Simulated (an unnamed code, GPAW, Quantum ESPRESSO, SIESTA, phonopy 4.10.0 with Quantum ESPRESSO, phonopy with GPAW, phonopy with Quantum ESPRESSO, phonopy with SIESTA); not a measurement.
# Na3SeI (Pm-3m): frozen phonons in the unit cell

Is this structure of Na3SeI (Pm-3m) stable at the zone centre, and do the programs agree?

Method: DFT PBE, scalar-relativistic, plane waves, JTH PAW pseudopotentials (first level), in Quantum ESPRESSO 7.5.

The structure was built from a prototype and need not be the compound's stable phase.

**1. Set-up**

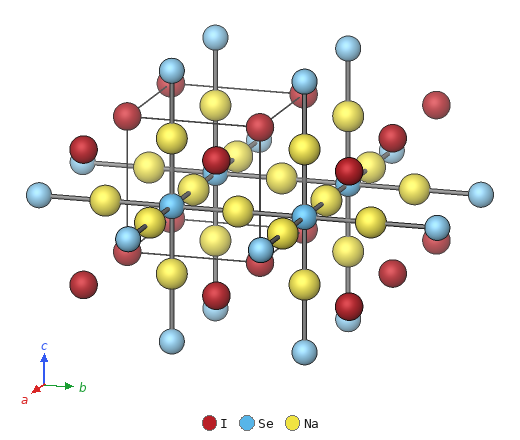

The cell as given, slightly off an axis (iodine red, selenium blue, sodium yellow). 2×2×1 cells are drawn. Some periodic images of atoms are drawn too.

**2. A first look**

A cheap run with smearing and empty bands tells whether the crystal has a gap, which sets the smearing width and the k meshes later on.

This step: DFT PBE, scalar-relativistic, plane waves, PAW; PAW set soft_1 (unnamed code).

input.yaml

```yaml
crystal:
  lattice:
    - [5.7, 0.0, 0.0]
    - [0.0, 5.7, 0.0]
    - [0.0, 0.0, 5.7]
  atoms:
    - { symbol: I, position: [0.0, 0.0, 0.0] }
    - { symbol: Se, position: [0.5, 0.5, 0.5] }
    - { symbol: Na, position: [0.5, 0.5, 0.0] }
    - { symbol: Na, position: [0.5, 0.0, 0.5] }
    - { symbol: Na, position: [0.0, 0.5, 0.5] }
kpoints:
  mp_grid: { grid: [4, 4, 4] }
hamiltonian:
  xc: pbe
  pseudopotentials: { kind: paw, paw: { folder: soft_1 } }
scf:
  occupations: { method: gaussian, width: 0.1 }
output:
  forces: true
  stress: true
  eigenvalues: true
```

The run is started by

```sh
dft run input.yaml --threads 4 --pin off --max-ram 9216MiB --backend cpu --events-out ev --progress --plain --runs-dir out
```

Numbers of over 12 decimals in the logs are rounded to 6 here.

The program printed:

```text
Engine: dft, aarch64-unknown-linux-gnu
Pseudopotentials: kind: paw
Pseudopotential: I, paw, valence charge 17, recommended cutoff 420 eV (normal), soft_1/I.paw
Pseudopotential: Se, paw, valence charge 16, recommended cutoff 420 eV (normal), soft_1/Se.paw
Pseudopotential: Na, paw, valence charge 9, recommended cutoff 420 eV (normal), soft_1/Na.paw
Functional definition: PBE
  parameter kappa = 0.804
  parameter beta = 0.066725
  exchange = pbe_x(kappa = kappa, mu = beta*pi^2/3)
  correlation = pbe_c(beta = beta)
Crystal: 5 atoms, lattice volume = 185.193 Å³
Basis set: ecut = 420 eV, 3695 PW (Γ), exchange–correlation on 80×80×80 points (8 copies of the dense FFT grid, shifted against one another)
Bands: 36, of which v1, the nominal top of the filled ones, is band 30 counted from 1 (29 counted from 0)
Symmetry: 48 space group operations
Space group: Pm-3m (ITA 221), of the structure as read, at distance tolerance 5.7e-5 Å
[...]
--- Forces (eV/Å), atoms counted from 1 ---
  atom   1  I     -0.00000000    -0.00000000    -0.00000000
  atom   2  Se    -0.00000000     0.00000000     0.00000000
  atom   3  Na     0.00000000    -0.00000000    -0.00000000
  atom   4  Na     0.00000000    -0.00000000     0.00000000
  atom   5  Na     0.00000000     0.00000000    -0.00000000
  max |Σ_I F_I| component: 2.01e-28 eV/Å
--- Stress (GPa, compression-positive) ---
       -1.333047      -0.000000       0.000000
        0.000000      -1.333047       0.000000
        0.000000       0.000000      -1.333047
  P = ⅓ Tr σ = -1.3330 GPa (-13.330 kbar)
--- Band table (eV; the first three rows and the last of 10) ---
  k-point 0: bands = [... 26 lower, 0.2892, 1.2936, 1.2936, 1.2936, 3.4403, 5.6166, 5.6166, 8.4358, ... 2 higher]
  k-point 1: bands = [... 26 lower, 0.3745, 0.8651, 1.1991, 1.1991, 4.2381, 5.9031, 6.0829, 8.0403, ... 2 higher]
  k-point 2: bands = [... 26 lower, 0.4873, 0.5400, 1.0762, 1.0762, 5.6044, 5.6206, 6.5774, 7.0103, ... 2 higher]
  k-point 9: bands = [... 26 lower, 0.1686, 0.6424, 0.6424, 0.6424, 6.9502, 6.9502, 6.9502, 6.9708, ... 2 higher]
[key lines of the parts left out:]
SCF converged after 10 iterations
Free energy (F): -17446.679962 eV
Fermi energy:    2.369462 eV
```

Wall time 2.1 s (4 threads of Arm Neoverse V1, shared host); peak memory 0.48 GiB; 6.1 s of CPU time.

Worked out from the results:

- pressure: -1.333 GPa
- gap on the k-mesh: 2.147 eV
- volume per atom: 37.04 Å³

A gap of 2.1 eV opens on this mesh, so the crystal is taken as an insulator; the start stands at -1.3 GPa.

**3. The level's own cell, Quantum ESPRESSO PBE**

A level has its own equilibrium cell, which is sought here; levels that aren't relaxed below take the first one's cell. Plane waves with JTH PAW potentials: the basis doesn't move with the atoms and converges with the cutoff.

This step: DFT PBE, scalar-relativistic, plane waves, JTH PAW pseudopotentials (Quantum ESPRESSO 7.5).

relax.py

```python
import os
import numpy as np
from ase.io import read, write
from ase.calculators.espresso import Espresso, EspressoProfile
from ase.constraints import FixSymmetry
from ase.optimize import BFGS
from ase.filters import FrechetCellFilter

def calculator(label):
    return Espresso(profile=EspressoProfile(command='mpirun -n 4 pw.x -nk 4', pseudo_dir=os.path.abspath('pseudo')), directory=label,
                    pseudopotentials={'I': 'I.upf', 'Se': 'Se.upf', 'Na': 'Na.upf'}, kpts=(4, 4, 4),
                    input_data=dict(ecutwfc=68.0, ecutrho=340.0, occupations='smearing', smearing='gaussian', degauss=0.002, conv_thr=1e-10,
                                    mixing_beta=0.7, electron_maxstep=200, tprnfor=True, tstress=True, disk_io='none'))

atoms = read('POSCAR')
atoms.set_constraint(FixSymmetry(atoms, symprec=1e-3))
atoms.calc = calculator('relax')
opt = BFGS(FrechetCellFilter(atoms), trajectory='relax.traj')
if not opt.run(fmax=0.002, steps=80):
    raise RuntimeError('relaxation not converged')
print('cell', atoms.cell.cellpar().round(4), 'volume per atom', round(atoms.get_volume() / len(atoms), 4))
```

POSCAR

```
I  Se Na
 1.0000000000000000
     5.7000000000000002    0.0000000000000000    0.0000000000000000
     0.0000000000000000    5.7000000000000002    0.0000000000000000
     0.0000000000000000    0.0000000000000000    5.7000000000000002
 I   Se  Na 
   1   1   3
Direct
  0.0000000000000000  0.0000000000000000  0.0000000000000000
  0.5000000000000000  0.5000000000000000  0.5000000000000000
  0.5000000000000000  0.5000000000000000  0.0000000000000000
  0.5000000000000000  0.0000000000000000  0.5000000000000000
  0.0000000000000000  0.5000000000000000  0.5000000000000000
```

The run is started by

```sh
python relax.py
```

The program printed:

```text
[clock times left out]
Step          Energy          fmax
BFGS:    0   -12195.912904        0.275017
BFGS:    1   -12195.915976        0.268262
BFGS:    2   -12195.982140        0.017888
BFGS:    3   -12195.982155        0.002455
BFGS:    4   -12195.982104        0.000186
cell [ 5.53  5.53  5.53 90.   90.   90.  ] volume per atom 33.8225
```

Hardware: 4 MPI ranks.

Step by step:

| step | energy less that of the first step (eV) | volume (Å³) |
| --- | --- | --- |
| 1 | 0.0000 | 185.19 |
| 2 | -0.0031 | 184.76 |
| 3 | -0.0692 | 168.24 |
| 4 | -0.0693 | 169.23 |
| 5 | -0.0692 | 169.11 |

| conventional cell, symmetrised | before | after | change |
| --- | --- | --- | --- |
| a (Å) | 5.700 | 5.530 | -3.0 % |
| b (Å) | 5.700 | 5.530 | -3.0 % |
| c (Å) | 5.700 | 5.530 | -3.0 % |
| volume (Å³/atom) | 37.04 | 33.82 | -8.7 % |

Final coordinates:

```
I Se Na
1.0
     5.53000    0.00000    0.00000
     0.00000    5.53000    0.00000
     0.00000    0.00000    5.53000
I Se Na
1 1 3
Cartesian
  0.0000 0.0000 0.0000
  2.7650 2.7650 2.7650
  2.7650 2.7650 0.0000
  2.7650 0.0000 2.7650
  0.0000 2.7650 2.7650
```

Worked out from the results:

```yaml
volume_per_atom: 33.82 Å³
```

The cutoff is raised for this step, since the stress converges more slowly than the forces and a low one would shrink the cell.

**4. Displaced cells, Quantum ESPRESSO PBE (own cell)**

At the zone centre all cells move alike, so single atoms of the unit cell are moved, by 0.02 Å along the few directions that symmetry leaves unlike.

forces.py

```python
import os
import numpy as np
from ase.io import read, write
from ase.calculators.espresso import Espresso, EspressoProfile
from glob import glob

def calculator(label):
    return Espresso(profile=EspressoProfile(command='mpirun -n 4 pw.x -nk 4', pseudo_dir=os.path.abspath('pseudo')), directory=label,
                    pseudopotentials={'I': 'I.upf', 'Se': 'Se.upf', 'Na': 'Na.upf'}, kpts=(4, 4, 4),
                    input_data=dict(ecutwfc=50.0, ecutrho=250.0, occupations='smearing', smearing='gaussian', degauss=0.002, conv_thr=1e-10,
                                    mixing_beta=0.7, electron_maxstep=200, tprnfor=True, tstress=False, disk_io='none'))

forces = []
for name in sorted(glob('POSCAR-*')):
    atoms = read(name, format='vasp')
    atoms.calc = calculator(name.replace('POSCAR', 'disp'))
    forces.append(atoms.get_forces())
    print(name, 'energy', round(atoms.get_potential_energy(), 6), 'eV  largest force', round(float(abs(forces[-1]).max()), 5), 'eV/A', flush=True)
np.save('forces.npy', np.array(forces))
```

POSCAR

```
I  Se Na
 1.0000000000000000
     5.5300017000000032    0.0000000000000000    0.0000000000000000
     0.0000000000000000    5.5300017000000032    0.0000000000000000
     0.0000000000000000    0.0000000000000000    5.5300017000000032
 I   Se  Na 
   1   1   3
Direct
  0.0000000000000000  0.0000000000000000  0.0000000000000000
  0.5000000000000000  0.5000000000000000  0.5000000000000000
  0.5000000000000000  0.5000000000000000  0.0000000000000000
  0.5000000000000000  0.0000000000000000  0.5000000000000000
  0.0000000000000000  0.5000000000000000  0.5000000000000000
```

displace.py

```python
import phonopy
from phonopy.interface.calculator import read_crystal_structure, write_supercells_with_displacements

cell, info = read_crystal_structure('POSCAR', interface_mode='vasp')
ph = phonopy.Phonopy(cell, supercell_matrix=[1, 1, 1], primitive_matrix='P')
ph.generate_displacements(distance=0.02)
write_supercells_with_displacements('vasp', ph.supercell, ph.supercells_with_displacements)
ph.save('phonopy_disp.yaml')
print(len(ph.supercells_with_displacements), 'displaced supercells of', len(ph.supercell), 'atoms')
```

The run is started by

```sh
python displace.py
python forces.py
```

The program printed:

```text
POSCAR-001 energy -12195.845386 eV  largest force 0.01126 eV/A
POSCAR-002 energy -12195.844434 eV  largest force 0.0964 eV/A
POSCAR-003 energy -12195.844853 eV  largest force 0.06907 eV/A
```

The largest force components lie between 0.011 and 0.096 eV/Å. The forces are taken at 50 Ry, well under the cutoff of the relaxation, so they carry a larger basis error.

**5. Force constants by phonopy, Quantum ESPRESSO PBE (own cell)**

Forces over shifts give the constants, symmetry fills in the rest, and the drift of the forces is removed so that the acoustic modes vanish at Γ.

phonons.py

```python
import numpy as np
import phonopy

ph = phonopy.load('phonopy_disp.yaml', produce_fc=False, is_nac=False)
f = np.load('forces.npy')
ph.forces = f - f.mean(axis=1, keepdims=True)
ph.produce_force_constants()
ph.symmetrize_force_constants()
ph.run_qpoints([[0, 0, 0]])
print('THz', np.round(ph.qpoints.frequencies[0], 3))
ph.set_irreps([0, 0, 0], degeneracy_tolerance=0.05)
ph.show_irreps()
```

The run is started by

```sh
python phonons.py
```

The program printed:

```text
THz [-0.913 -0.913 -0.913 -0.    -0.     0.     2.651  2.651  2.651  2.691
  2.691  2.691  7.961  7.961  7.961]

-------------------------------
  Irreducible representations
-------------------------------
q-point: [0. 0. 0.]
Point group: m-3m
Point group at q-point: m-3m

Original rotation matrices:

     1         2         3         4         5         6
 --------  --------  --------  --------  --------  --------
  1  0  0  -1  0  0   0 -1  0   0  1  0  -1  0  0   1  0  0
  0  1  0   0 -1  0   1  0  0  -1  0  0   0 -1  0   0  1  0
  0  0  1   0  0 -1   0  0  1   0  0 -1   0  0  1   0  0 -1

     7         8         9        10        11        12
 --------  --------  --------  --------  --------  --------
  0  1  0   0 -1  0   1  0  0  -1  0  0   0 -1  0   0  1  0
 -1  0  0   1  0  0   0 -1  0   0  1  0  -1  0  0   1  0  0
  0  0  1   0  0 -1   0  0 -1   0  0  1   0  0 -1   0  0  1

    13        14        15        16        17        18
 --------  --------  --------  --------  --------  --------
 -1  0  0   1  0  0   0  1  0   0 -1  0   0  0  1   0  0 -1
  0  1  0   0 -1  0   1  0  0  -1  0  0   1  0  0  -1  0  0
  0  0 -1   0  0  1   0  0 -1   0  0  1   0  1  0   0 -1  0

    19        20        21        22        23        24
 --------  --------  --------  --------  --------  --------
  0  0  1   0  0 -1   0  0  1   0  0 -1   0  0  1   0  0 -1
  0 -1  0   0  1  0  -1  0  0   1  0  0   0  1  0   0 -1  0
  1  0  0  -1  0  0   0 -1  0   0  1  0  -1  0  0   1  0  0

    25        26        27        28        29        30
 --------  --------  --------  --------  --------  --------
  0  0 -1   0  0  1   0  0 -1   0  0  1   0  0 -1   0  0  1
  1  0  0  -1  0  0   0 -1  0   0  1  0  -1  0  0   1  0  0
  0 -1  0   0  1  0  -1  0  0   1  0  0   0  1  0   0 -1  0

    31        32        33        34        35        36
 --------  --------  --------  --------  --------  --------
  0  0 -1   0  0  1   0  1  0   0 -1  0   1  0  0  -1  0  0
[...]
37        38        39        40        41        42
 --------  --------  --------  --------  --------  --------
[...]
43        44        45        46        47        48
 --------  --------  --------  --------  --------  --------
[...]
Transformation matrix:

 1.000  0.000  0.000
 0.000  1.000  0.000
 0.000  0.000  1.000

Rotation matrices after transformation matrix:

     E         i        C4        S4       C4^2       sgh
 --------  --------  --------  --------  --------  --------
[...]
C4        S4       C4^2       sgh       C2        sgd
 --------  --------  --------  --------  --------  --------
[...]
C4^2       sgh       C2        sgd       C3        S6
 --------  --------  --------  --------  --------  --------
[...]
C2        sgd       C3        S6        C4        S4
 --------  --------  --------  --------  --------  --------
[...]
C3        S6        C2        sgd       C3        S6
 --------  --------  --------  --------  --------  --------
[...]
C4        S4        C3        S6        C4        S4
 --------  --------  --------  --------  --------  --------
[...]
0  1  0   0 -1  0   0  0  1   0  0 -1   0  0  1   0  0 -1
  1  0  0  -1  0  0   1  0  0  -1  0  0   0 -1  0   0  1  0

    C3        S6        C2        sgd       C3        S6
 --------  --------  --------  --------  --------  --------
  0 -1  0   0  1  0  -1  0  0   1  0  0   0 -1  0   0  1  0
  0  0  1   0  0 -1   0  0  1   0  0 -1   0  0 -1   0  0  1
 -1  0  0   1  0  0   0  1  0   0 -1  0   1  0  0  -1  0  0

    C2        sgd       C3        S6        C4        S4
 --------  --------  --------  --------  --------  --------
 -1  0  0   1  0  0   0  1  0   0 -1  0   1  0  0  -1  0  0
  0  0 -1   0  0  1   0  0 -1   0  0  1   0  0 -1   0  0  1
  0 -1  0   0  1  0  -1  0  0   1  0  0   0  1  0   0 -1  0

Character table:

  1 (  -0.913): T1u
    ( 3,   0.0) ( 3, 180.0) ( 1,   0.0) ( 1, 180.0) ( 1, 180.0) ( 1,   0.0)
    ( 1,   0.0) ( 1, 180.0) ( 1, 180.0) ( 1,   0.0) ( 1, 180.0) ( 1,   0.0)
    ( 1, 180.0) ( 1,   0.0) ( 1, 180.0) ( 1,   0.0) ( 0,   0.0) ( 0,   0.0)
    ( 1, 180.0) ( 1,   0.0) ( 0,   0.0) ( 0,   0.0) ( 1,   0.0) ( 1, 180.0)
    ( 0,   0.0) ( 0,   0.0) ( 1, 180.0) ( 1,   0.0) ( 0,   0.0) ( 0,   0.0)
    ( 1,   0.0) ( 1, 180.0) ( 0,   0.0) ( 0,   0.0) ( 1,   0.0) ( 1, 180.0)
    ( 0,   0.0) ( 0,   0.0) ( 1, 180.0) ( 1,   0.0) ( 0,   0.0) ( 0,   0.0)
    ( 1, 180.0) ( 1,   0.0) ( 0,   0.0) ( 0,   0.0) ( 1,   0.0) ( 1, 180.0)

  4 (  -0.000): T1u
    ( 3,   0.0) ( 3, 180.0) ( 1,   0.0) ( 1, 180.0) ( 1, 180.0) ( 1,   0.0)
    ( 1,   0.0) ( 1, 180.0) ( 1, 180.0) ( 1,   0.0) ( 1, 180.0) ( 1,   0.0)
    ( 1, 180.0) ( 1,   0.0) ( 1, 180.0) ( 1,   0.0) ( 0,   0.0) ( 0,   0.0)
    ( 1, 180.0) ( 1,   0.0) ( 0,   0.0) ( 0,   0.0) ( 1,   0.0) ( 1, 180.0)
    ( 0,   0.0) ( 0,   0.0) ( 1, 180.0) ( 1,   0.0) ( 0,   0.0) ( 0,   0.0)
    ( 1,   0.0) ( 1, 180.0) ( 0,   0.0) ( 0,   0.0) ( 1,   0.0) ( 1, 180.0)
    ( 0,   0.0) ( 0,   0.0) ( 1, 180.0) ( 1,   0.0) ( 0,   0.0) ( 0,   0.0)
    ( 1, 180.0) ( 1,   0.0) ( 0,   0.0) ( 0,   0.0) ( 1,   0.0) ( 1, 180.0)

  7 (   2.651): Not found. Try adjusting tolerance value in IRREPS.
[...]
13 (   7.961): T1u
    ( 3,   0.0) ( 3, 180.0) ( 1,   0.0) ( 1, 180.0) ( 1, 180.0) ( 1,   0.0)
    ( 1,   0.0) ( 1, 180.0) ( 1, 180.0) ( 1,   0.0) ( 1, 180.0) ( 1,   0.0)
    ( 1, 180.0) ( 1,   0.0) ( 1, 180.0) ( 1,   0.0) ( 0,   0.0) ( 0,   0.0)
    ( 1, 180.0) ( 1,   0.0) ( 0,   0.0) ( 0,   0.0) ( 1,   0.0) ( 1, 180.0)
    ( 0,   0.0) ( 0,   0.0) ( 1, 180.0) ( 1,   0.0) ( 0,   0.0) ( 0,   0.0)
    ( 1,   0.0) ( 1, 180.0) ( 0,   0.0) ( 0,   0.0) ( 1,   0.0) ( 1, 180.0)
    ( 0,   0.0) ( 0,   0.0) ( 1, 180.0) ( 1,   0.0) ( 0,   0.0) ( 0,   0.0)
    ( 1, 180.0) ( 1,   0.0) ( 0,   0.0) ( 0,   0.0) ( 1,   0.0) ( 1, 180.0)
```

Numbers from this step:

- highest optical zone-centre mode (no LO-TO term): 265.6 cm⁻¹
- lowest optical zone-centre mode: -30.47 cm⁻¹

No LO-TO term; unit eigenvectors of the mass-weighted matrix. The modes at Γ (shares of kinetic energy by element, %) (negative means imaginary):

| mode | frequency (cm⁻¹) | I % | Se % | Na % |
| --- | --- | --- | --- | --- |
| 1 | -30.5 | 45 | 6 | 50 |
| 2 | -30.5 | 45 | 6 | 50 |
| 3 | -30.5 | 45 | 6 | 50 |
| 4 | 0.0 | 46 | 29 | 25 |
| 5 | 0.0 | 46 | 29 | 25 |
| 6 | 0.0 | 46 | 29 | 25 |
| 7 | 88.4 | 0 | 0 | 100 |
| 8 | 88.4 | 0 | 0 | 100 |
| 9 | 88.4 | 0 | 0 | 100 |
| 10 | 89.8 | 9 | 47 | 44 |
| 11 | 89.8 | 9 | 47 | 44 |
| 12 | 89.8 | 9 | 47 | 44 |
| 13 | 265.6 | 0 | 18 | 82 |
| 14 | 265.6 | 0 | 18 | 82 |
| 15 | 265.6 | 0 | 18 | 82 |

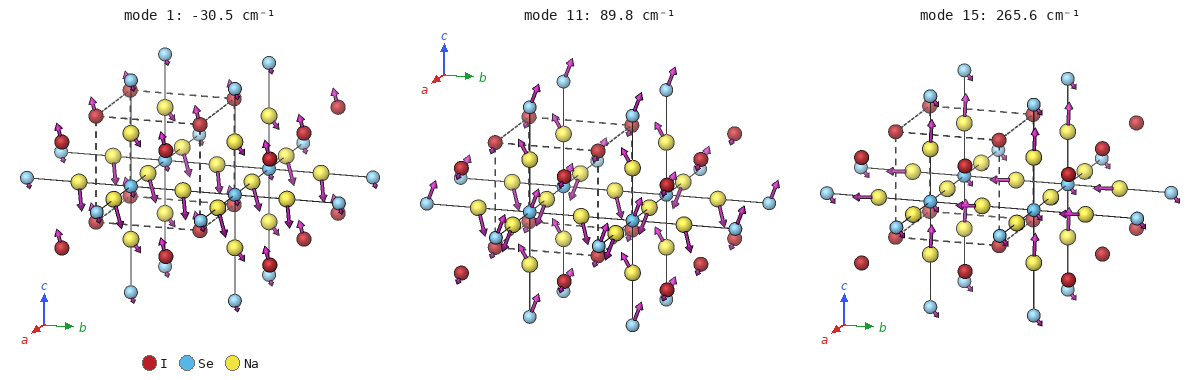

Displacement patterns of modes 1, 11 and 15 at Γ; arrows are exaggerated. 2×2×1 cells are drawn. Some periodic images of atoms are drawn too.

The lowest optical mode at Γ is imaginary, 30i cm⁻¹.

**6. Displaced cells, GPAW PBE**

Plane waves don't move with the atoms and converge with the cutoff; the PAW setups add fixed atomic parts.

This step: DFT PBE, scalar-relativistic, plane waves, GPAW PAW setups (GPAW 26.7.0).

forces.py

```python
import os
import numpy as np
from ase.io import read, write
from gpaw import GPAW, PW, FermiDirac
from glob import glob
from ase.parallel import parprint, world

def calculator(label):
    return GPAW(mode=PW(650), xc='PBE', kpts={'size': (4, 4, 4), 'gamma': True}, occupations=FermiDirac(0.01),
                convergence={'forces': 1e-4, 'density': 1e-7}, maxiter=200, txt=label + '.txt')

forces = []
for name in sorted(glob('POSCAR-*')):
    atoms = read(name, format='vasp')
    atoms.calc = calculator(name.replace('POSCAR', 'disp'))
    forces.append(atoms.get_forces())
    parprint(name, 'energy', round(atoms.get_potential_energy(), 6), 'eV  largest force', round(float(abs(forces[-1]).max()), 5), 'eV/A', flush=True)
if world.rank == 0:
    np.save('forces.npy', np.array(forces))
```

POSCAR is that of step 4.

displace.py is that of step 4.

The run is started by

```sh
python displace.py
mpirun -n 4 gpaw python forces.py
```

The program printed:

```text
POSCAR-001 energy -14.387117 eV  largest force 0.01107 eV/A
POSCAR-002 energy -14.386208 eV  largest force 0.09345 eV/A
POSCAR-003 energy -14.386677 eV  largest force 0.06581 eV/A
```

Numbers from this step:

```yaml
net_force_left_over_by_displaced_cell: 0, 0, 2.00e-5 eV/Å
```

The largest force components lie between 0.011 and 0.093 eV/Å.

[end of part 1 of 2]

[Host names and launcher messages were left out of these logs when they were recorded.]

[Logs are printed without paths, hosts, clocks, repeated set-up lines and the standing remarks that a program may print on its own settings, such as how far it seeks lower states.]

[Hosts, paths, dates, database ids (printed as entryN), source tags and the programs' standing remarks are cut or masked in the printed files.]
